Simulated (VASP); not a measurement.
# H-terminated Si(111): relaxation, ionisation energy and affinity, part 2 of 3

Aim: ionisation energy and electron affinity of H-terminated Si(111), from a slab and a bulk run lined up through core potentials.

VASP 6.6.1, plane waves and PAW; the level of theory is named at each step.

So far. Step 2 (Relaxing the bulk crystal): The run ended after 3 ionic steps, 0.005 eV below its first step, once forces and stress met EDIFFG = -0.02.

## 4. Relaxing the slab

This step: PBE; plane waves and PAW (Si, H) (VASP 6.6.1).

System of this step: H-terminated Si(111). The cell holds 10 atoms: 8 Si and 2 H. Cell: a = 3.867 Å, b = 3.867 Å, c = 29.201 Å, α = 90.0°, β = 90.0°, γ = 60.0°. It derives from Si. 8 layers of Si at this functional's lattice, H on top and H below. Vacuum lies along c.

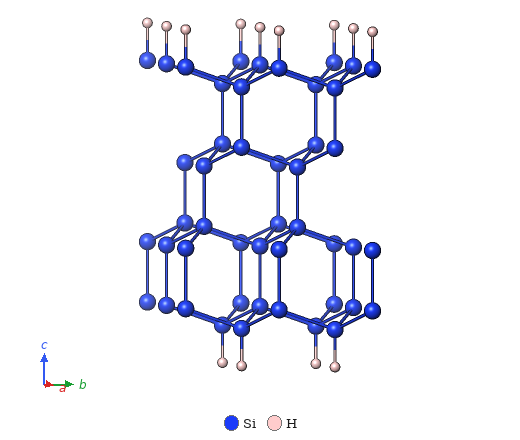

The cell of this step (silicon blue, hydrogen pink). 2×2×1 cells are drawn. Some periodic images of atoms are drawn too.

All atoms relax at the fixed cell.

The input, INCAR:

```
SYSTEM = Si4H
PREC = Normal
ENCUT = 320
EDIFF = 1E-05
NELM = 120
ISMEAR = 0
SIGMA = 0.03
LREAL = .FALSE.
ALGO = Fast
GGA = PE
NBANDS = 27
LORBIT = 11
LWAVE = .FALSE.
LCHARG = .FALSE.
KPAR = 4
IBRION = 2
NSW = 60
ISIF = 2
EDIFFG = -0.03
POTIM = 0.4
MAXMIX = 40
IDIPOL = 3
LDIPOL = .TRUE.
DIPOL = 0.5 0.5 0.5
```

The input, POSCAR:

```
Si4H
1.0
    3.8669468309      0.0000000000      0.0000000000
    1.9334734154      3.3488741906      0.0000000000
    0.0000000000      0.0000000000     29.2013838146
Si H
8 2
Direct
    0.6666666700      0.6666666700      0.3242997000
    0.0000000000      0.0000000000      0.3513305200
    0.0000000000      0.0000000000      0.4324229600
    0.3333333300      0.3333333300      0.4594537800
    0.3333333300      0.3333333300      0.5405462200
    0.6666666700      0.6666666700      0.5675770400
    0.6666666700      0.6666666700      0.6486694800
    0.0000000000      0.0000000000      0.6757003000
    0.6666666700      0.6666666700      0.2739596200
    0.0000000000      0.0000000000      0.7260403800
```

The input, KPOINTS:

```
Automatic mesh
0
Gamma
9 9 1
0 0 0
```

The projector-augmented-wave data sets are Si and H (PBE family, release 64).

On the command line:

```
mpirun -np 4 vasp_std
```

Output:

```text
[banner, memory and clock lines left out]
running    4 mpi-ranks, on    1 nodes
 distrk:  each k-point on    1 cores,    4 groups
 distr:  one band on    1 cores,    1 groups

 POSCAR found type information on POSCAR SiH
 POSCAR found :  2 types and      10 ions
 LDA part: xc-table for (Slater+PW92), standard interpolation
 POSCAR, INCAR and KPOINTS ok, starting setup
 FFT: planning ... GRIDC
 FFT: planning ... GRID_SOFT
 FFT: planning ... GRID
 WAVECAR not read
 entering main loop
       N       E                     dE             d eps       ncg     rms          rms(c)
DAV:   1     0.106687994309E+03    0.10669E+03   -0.88746E+03   648   0.641E+02
DAV:   2    -0.412610165252E+02   -0.14795E+03   -0.14040E+03   911   0.143E+02
DAV:   3    -0.509683949398E+02   -0.97074E+01   -0.95952E+01   759   0.380E+01
DAV:   4    -0.512622922139E+02   -0.29390E+00   -0.29320E+00   997   0.814E+00
DAV:   5    -0.512705816859E+02   -0.82895E-02   -0.82872E-02   949   0.123E+00    0.109E+01
RMM:   6    -0.503693366472E+02    0.90125E+00   -0.43222E-01   648   0.237E+00    0.651E+00
RMM:   7    -0.499392714225E+02    0.43007E+00   -0.11868E+00   680   0.409E+00    0.644E-01
RMM:   8    -0.499318384488E+02    0.74330E-02   -0.10009E-01   661   0.134E+00    0.249E-01
RMM:   9    -0.499311589562E+02    0.67949E-03   -0.22538E-02   690   0.644E-01    0.215E-01
RMM:  10    -0.499304416730E+02    0.71728E-03   -0.60182E-03   689   0.340E-01    0.135E-01
RMM:  11    -0.499299064657E+02    0.53521E-03   -0.30906E-03   663   0.210E-01    0.560E-02
RMM:  12    -0.499299770177E+02   -0.70552E-04   -0.10314E-03   748   0.125E-01    0.360E-02
RMM:  13    -0.499307665321E+02   -0.78951E-03   -0.27299E-04   644   0.707E-02    0.208E-02
RMM:  14    -0.499310121692E+02   -0.24564E-03   -0.12581E-04   600   0.432E-02    0.125E-02
RMM:  15    -0.499313342884E+02   -0.32212E-03   -0.60725E-05   534   0.298E-02    0.765E-03
RMM:  16    -0.499313812886E+02   -0.47000E-04   -0.14870E-05   474   0.164E-02    0.430E-03
RMM:  17    -0.499314399475E+02   -0.58659E-04   -0.54867E-06   442   0.104E-02    0.386E-03
RMM:  18    -0.499314717814E+02   -0.31834E-04   -0.37448E-06   427   0.780E-03    0.284E-03
RMM:  19    -0.499314928585E+02   -0.21077E-04   -0.18891E-06   378   0.526E-03    0.905E-04
RMM:  20    -0.499315013065E+02   -0.84480E-05   -0.50113E-07   294   0.364E-03
   1 F= -.49931501E+02 E0= -.49931501E+02  d E =-.499315E+02
 curvature:   0.00 expect dE= 0.000E+00 dE for cont linesearch  0.000E+00
 trial: gam= 0.00000 g(F)=  0.795E-01 g(S)=  0.000E+00 ort = 0.000E+00 (trialstep = 0.100E+01)
 search vector abs. value=  0.795E-01
 bond charge predicted
       N       E                     dE             d eps       ncg     rms          rms(c)
DAV:   1    -0.499466292637E+02   -0.15136E-01   -0.10156E+00   722   0.474E+00    0.515E-01
RMM:   2    -0.499512713115E+02   -0.46420E-02   -0.62891E-02   656   0.131E+00    0.304E-01
RMM:   3    -0.499518247063E+02   -0.55339E-03   -0.88489E-03   680   0.542E-01    0.158E-01
RMM:   4    -0.499516734711E+02    0.15124E-03   -0.24970E-03   700   0.269E-01    0.125E-01
RMM:   5    -0.499517534865E+02   -0.80015E-04   -0.74004E-04   660   0.128E-01    0.421E-02
RMM:   6    -0.499518160384E+02   -0.62552E-04   -0.20810E-04   700   0.684E-02    0.157E-02
RMM:   7    -0.499518245847E+02   -0.85463E-05   -0.31944E-05   500   0.245E-02
   2 F= -.49951825E+02 E0= -.49951825E+02  d E =-.203233E-01
[...]
3 F= -.49957607E+02 E0= -.49957607E+02  d E =-.261057E-01
[...]
4 F= -.49957601E+02 E0= -.49957601E+02  d E =-.260994E-01
 curvature:  -0.37 expect dE=-0.891E-04 dE for cont linesearch -0.992E-05
 ZBRENT: accuracy reached
 trial: gam= 0.02124 g(F)=  0.238E-03 g(S)=  0.000E+00 ort =-0.145E-02 (trialstep = 0.937E+00)
 search vector abs. value=  0.212E-03
 bond charge predicted
       N       E                     dE             d eps       ncg     rms          rms(c)
DAV:   1    -0.499577260037E+02   -0.12674E-03   -0.18715E-03   724   0.186E-01    0.204E-02
RMM:   2    -0.499577366254E+02   -0.10622E-04   -0.15226E-04   660   0.585E-02    0.300E-02
RMM:   3    -0.499577439792E+02   -0.73538E-05   -0.43349E-05   604   0.323E-02
   5 F= -.49957744E+02 E0= -.49957744E+02  d E =-.143272E-03
 trial-energy change:   -0.000143  1 .order   -0.000133   -0.000194   -0.000072
 step:   1.4856(harm=  1.4856)  dis= 0.00235  next Energy=   -49.957754 (dE=-0.154E-03)
 reached required accuracy - stopping structural energy minimisation
```

Wall time 25 s (4 MPI ranks of AMD EPYC 7R43, shared host); peak memory 0.83 GiB.

From OUTCAR (step 4):

```text
  LATTYP: Found a hexagonal cell.
 ALAT       =     3.8669468308
 C/A-ratio  =     7.5515348651

 Subroutine GETGRP returns: Found 12 space group operations
 (whereof  6 operations were pure point group operations)

The static configuration has the point symmetry C_3v.
 The point group associated with its full space group is D_3d.

 Found     12 irreducible k-points:

   k-points           NKPTS =     12   k-points in BZ     NKDIM =     12   number of bands    NBANDS=     27

   dimension x,y,z NGX =    18 NGY =   18 NGZ =  128
   dimension x,y,z NGXF=    36 NGYF=   36 NGZF=  256

   ENCUT  =  320.0 eV  23.52 Ry    4.85 a.u.   5.64  5.64 42.59*2*pi/ulx,y,z

   NELECT =      34.0000    total number of electrons

 dipolmoment           0.000000      0.000000     -0.000000 electrons x Angstroem

 E-fermi :  -0.0734

 k-point     1 :       0.0000    0.0000    0.0000
  band No.  band energies     occupation
    ...
     13      -0.9594      2.00000
     14      -0.5917      2.00000
     15      -0.5917      2.00000
     16      -0.2503      2.00000
     17      -0.2503      2.00000
     18       1.4267      0.00000
     19       1.6495      0.00000
     20       2.0172      0.00000
     21       2.3560      0.00000
     22       2.6989      0.00000
    ...

 k-point     2 :       0.1111   -0.0000    0.0000
  band No.  band energies     occupation
    ...
     13      -1.2310      2.00000
     14      -1.1546      2.00000
     15      -1.0315      2.00000
     16      -0.8079      2.00000
     17      -0.4247      2.00000
     18       2.0837      0.00000
     19       2.1152      0.00000
     20       2.2973      0.00000
     21       2.6413      0.00000
     22       2.8215      0.00000
    ...

  Total       -0.2193815     -0.2193815     -0.6569948      0.0000000     -0.0000000      0.0000000
  in kB       -0.9294803     -0.9294803     -2.7835694      0.0000000     -0.0000000      0.0000000
  external PRESSURE =      -1.5475100 kB  Pullay stress =       0.0000000 kB

  energy-cutoff  :      320.00
  volume of cell :      378.16
      direct lattice vectors                 reciprocal lattice vectors
     3.866946831  0.000000000  0.000000000     0.258601952 -0.149303907  0.000000000
     1.933473415  3.348874191  0.000000000     0.000000000  0.298607814  0.000000000
     0.000000000  0.000000000 29.201383815     0.000000000  0.000000000  0.034244952

 POSITION                                       TOTAL-FORCE (eV/Angst)
 -----------------------------------------------------------------------------------
      3.86695      2.23258      9.49179        -0.000000      0.000000     -0.002250
      0.00000      0.00000     10.25629        -0.000000     -0.000000      0.010801
      0.00000      0.00000     12.62468        -0.000000     -0.000000     -0.010478
      1.93347      1.11629     13.41682         0.000000      0.000000     -0.009134
      1.93347      1.11629     15.78456        -0.000000      0.000000      0.009134
      3.86695      2.23258     16.57670         0.000000      0.000000      0.010478
      3.86695      2.23258     18.94509        -0.000000      0.000000     -0.010801
      0.00000      0.00000     19.70959         0.000000      0.000000      0.002250
      3.86695      2.23258      7.98454         0.000000     -0.000000      0.026145
      0.00000      0.00000     21.21685        -0.000000      0.000000     -0.026145
 -----------------------------------------------------------------------------------
    total drift:                               -0.000002     -0.000001     -0.000004

  FREE ENERGIE OF THE ION-ELECTRON SYSTEM (eV)
  ---------------------------------------------------
  free  energy   TOTEN  =       -49.9577439792 eV

  energy  without entropy=      -49.9577439792  energy(sigma->0) =      -49.95774398

 vacuum level on the upper side and lower side of the slab         4.234         4.234

 total charge
# of ion       s       p       d       tot
------------------------------------------
    1        0.742   0.960   0.000   1.702
    2        0.747   0.947   0.000   1.694
    3        0.749   0.932   0.000   1.681
    4        0.750   0.931   0.000   1.681
    5        0.750   0.931   0.000   1.681
    6        0.749   0.932   0.000   1.681
    7        0.747   0.947   0.000   1.694
    8        0.742   0.960   0.000   1.702
    9        0.559   0.012   0.000   0.572
   10        0.559   0.012   0.000   0.572
--------------------------------------------------
tot          7.096   7.564   0.000  14.660

[... 1 part as in an earlier step ...]

[... 7 further parts left out ...]
```

CONTCAR:

```
Si4H
   1.00000000000000
     3.8669468308999999    0.0000000000000000    0.0000000000000000
     1.9334734154000000    3.3488741906000001    0.0000000000000000
     0.0000000000000000    0.0000000000000000   29.2013838145999998
  Si              H
     8     2
Direct
     0.6666666699999979    0.6666666699999979    0.3250460477787446
     0.0000000000000000    0.0000000000000000    0.3512263299213734
     0.0000000000000000    0.0000000000000000    0.4323315586625748
     0.3333333300000021    0.3333333300000021    0.4594584913829950
     0.3333333300000021    0.3333333300000021    0.5405415086170050
     0.6666666699999979    0.6666666699999979    0.5676684413374252
     0.6666666699999979    0.6666666699999979    0.6487736700786266
     0.0000000000000000    0.0000000000000000    0.6749539522212553
     0.6666666699999979    0.6666666699999979    0.2734300790089944
     0.0000000000000000    0.0000000000000000    0.7265699209910057
```

The run keeps the 12 symmetry operations of its start, so it cannot find a distortion of lower symmetry.

The steps of the relaxation:

```tsv
step	energy less that of the first step (eV)	largest force (eV/Å)
1	0.0000	0.8030
2	-0.0203	0.3337
3	-0.0261	0.0404
4	-0.0261	0.0401
5	-0.0262	0.0261
```

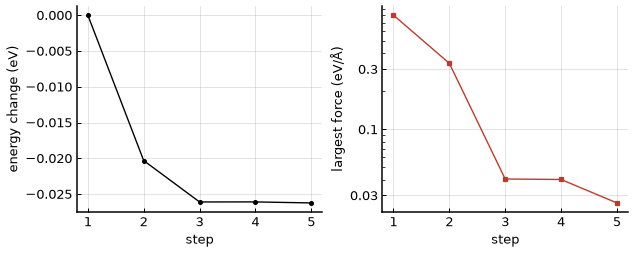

Energy and largest force along the relaxation.

The atoms that moved most (Å):

```tsv
atom	dx	dy	dz	length
Si8	0.000	0.000	-0.022	0.022
Si1	0.000	0.000	0.022	0.022
H9	0.000	0.000	-0.015	0.015
H10	0.000	0.000	0.015	0.015
```

The relaxed structure:

```
Si H
1.0
     3.86695    0.00000    0.00000
     1.93347    3.34887    0.00000
     0.00000    0.00000   29.20138
Si H
8 2
Direct
  0.66667 0.66667 0.32505
  0.00000 0.00000 0.35123
  0.00000 0.00000 0.43233
  0.33333 0.33333 0.45946
  0.33333 0.33333 0.54054
  0.66667 0.66667 0.56767
  0.66667 0.66667 0.64877
  0.00000 0.00000 0.67495
  0.66667 0.66667 0.27343
  0.00000 0.00000 0.72657
```

This step gave:

* electronic cycles: 38
* electrons: 34
* free energy (TOTEN): -49.96 eV
* Fermi energy: -0.0734 eV
* dipole moment: 0, 0, 0 e·Å
* gap on the k-mesh: 1.008 eV
* least direct gap on the k-mesh: 1.677 eV

The run ended after 5 ionic steps, 0.026 eV below its first step, once the forces on the free atoms met EDIFFG = -0.03.

[end of part 2 of 3]

[Lines on the potential files, build, host, timing and source positions are cut from VASP's logs without a mark.]

[Logs are printed without paths, hosts, clocks, repeated set-up lines and the standing remarks that a program may print on its own settings, such as how far it seeks lower states.]

[Hosts, paths, dates, database ids (printed as entryN), source tags and the programs' standing remarks are cut or masked in the printed files.]

[Runs that stopped without an error message from VASP are left out.]

[In band tables of VASP the shares of atoms and orbitals are scaled to a sum of 1 inside the atoms' spheres.]
